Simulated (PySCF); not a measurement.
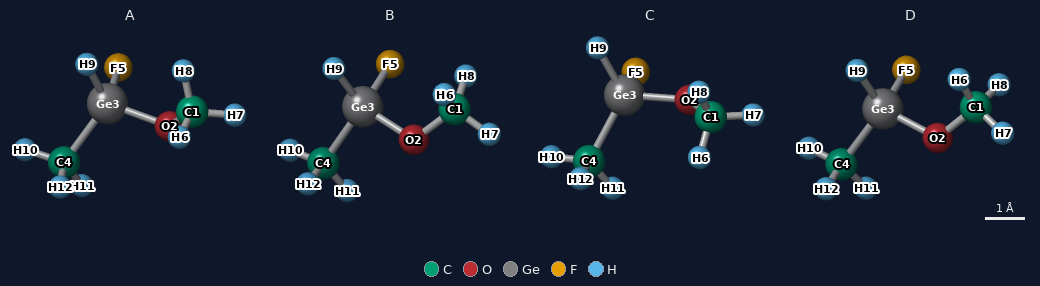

4 geometries from one relaxation of C₂H₇FGeO, in shuffled order. Style: ball-and-stick. Shown from a free direction.

The start comes from GFN2-xTB. Its atoms were then displaced at random by about 0.01 Å.

These are results of PBE0-D3(BJ)/def2-SVP geometry optimisation, gas phase in PySCF 2.14.0, density-fitted response routines, not measurements. 

Q: Put them in the order of the run, from the start to the converged end.

A: C, A, B, D. They are steps 0, 15, 17, 28, at +6.60 kcal/mol, +2.11 kcal/mol, +1.64 kcal/mol relative to the last. The energy falls by 6.60 kcal/mol in 28 geometry steps. The largest move after the best rigid fit is that of H6, 2.06 Å. By element the largest moves are H 2.06 Å, O 1.16 Å, F 0.66 Å, Ge 0.47 Å, C 0.36 Å. Some distances before and after: C1–H8 1.069 → 1.105 Å, C1–O2 1.437 → 1.403 Å, Ge3–F5 1.728 → 1.748 Å, C4–H10 1.117 → 1.099 Å. Bond angles that change, for instance: O2–Ge3–F5 97.7° → 106.6°, C1–O2–Ge3 129.4° → 120.7°, O2–Ge3–C4 114.1° → 107.1°. Among other motions, groups turn about O2–Ge3 by about 120°.

Cost: the PBE0-D3(BJ)/def2-SVP geometry optimisation behind this (12 atoms in its input) took 5.3 min of wall time on one thread of Intel Xeon Platinum 8259CL, with a peak memory of 0.52 GiB. The host was shared with other jobs.
